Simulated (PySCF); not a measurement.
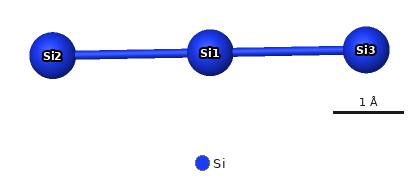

**Figure 1.** The structure (ball-and-stick view, seen at an oblique angle; atoms are numbered from 1 in the order of the input).

**Run report: Si₃ (charge +1), frequency calculation**

- system: Si₃, charge +1, multiplicity 2
- method: UKS-based PBE0, Si def2-TZVP; non-relativistic Hamiltonian; density fitting (PySCF 2.14.0)

What the program printed:
```
init E= -867.694876841872
  alpha nocc = 21  HOMO = -0.428402377999467  LUMO = -0.313558236078544
  beta  nocc = 20  HOMO = -0.4217317317413  LUMO = -0.348569465983001
  HOMO = -0.421731731741  LUMO = -0.348569465983  gap/eV = 1.99085
cycle= 1 E= -867.694876841866  delta_E= 5.91e-12  |g|= 2.84e-06  |ddm|= 5.1e-06
  alpha nocc = 21  HOMO = -0.428402161277839  LUMO = -0.313557722401784
  beta  nocc = 20  HOMO = -0.421732959569356  LUMO = -0.348570123823677
  HOMO = -0.421732959569  LUMO = -0.348570123824  gap/eV = 1.99086
Extra cycle  E= -867.694876841818  delta_E= 4.76e-11  |g|= 7.15e-06  |ddm|= 1.22e-05
converged SCF energy = -867.694876841818  <S^2> = 1.1402579  2S+1 = 2.358184
```

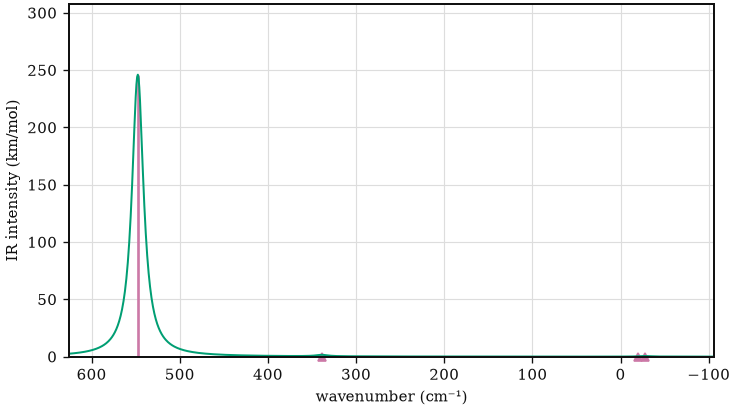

**Figure 2.** Harmonic infrared spectrum, unscaled: sticks (degenerate modes added up, dark ones marked on the axis) with a Lorentzian envelope of 16 cm⁻¹ full width, scaled to the tallest stick; imaginary modes are drawn at negative wavenumbers. 4 modes from 28i to 548 cm⁻¹, 2 imaginary beyond 8i (28i, 19i cm⁻¹): not a minimum. The strongest line is at 548 cm⁻¹ (246 km/mol). All modes, in cm⁻¹ (km/mol): 28i (0.5), 19i (0.0), 339 (1.3), 548 (246). The two bends of a linear molecule should be equal; they aren't, because the electronic state found breaks the axial symmetry.

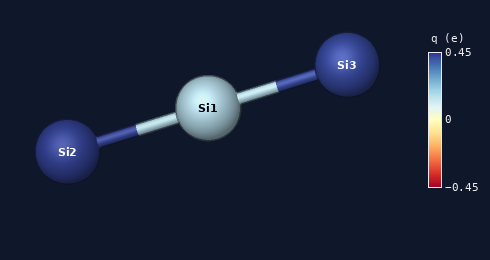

**Figure 3.** Mulliken charges, as the colour of each atom (ball-and-stick view, seen at an oblique angle; atoms are numbered from 1 in the order of the input). By element: Si +0.15 to +0.43 e.

This output came from the following input.

The input:
```python
from pyscf import gto, scf, dft
mol = gto.M(atom='''
Si    -0.000000    -0.000000    -0.007335
Si     0.000000     0.000000     2.274529
Si    -0.000000    -0.000000    -2.267194''',
    basis={'Si': 'def2-TZVP'},
    charge=1, spin=1)
mf = dft.UKS(mol, xc='PBE0')
mf.grids.atom_grid = (75, 302)
aux = {'Si': 'def2-universal-JKFIT'}
mf = mf.density_fit(auxbasis=aux)
mf.conv_tol = 1e-09
mf.diis_space = 10
mf.max_cycle = 60
mf.verbose = 4
mf.kernel()
```

The script is an equivalent of the set-up of the self-consistent field. The run itself was carried out by a driver, which started from the orbitals of the step before it where there was one and computed the further properties.

Launched with:
```bash
OMP_NUM_THREADS=4 python axn.py task.json out
```

Key numbers:

- outcome: converged
- total energy: −867.694877 hartree
- ⟨S²⟩: 1.140
- zero-point energy: 0.002019 hartree
- wavenumbers, lowest and highest: 28i and 548 cm⁻¹
- hardware: 4 threads of Arm Neoverse V2, 24 GiB of memory available, shared host
- wall time: 37 s (CPU time 1.9 min)
- peak memory: 0.96 GiB

Notes:

Checks after the run noted: the SCF density has lower symmetry than the nuclear frame; a mode under 25 cm-1 is near the numerical noise; spin contamination. ⟨S²⟩ is 1.14 against 0.75 for a pure state: the solution is spin-contaminated.
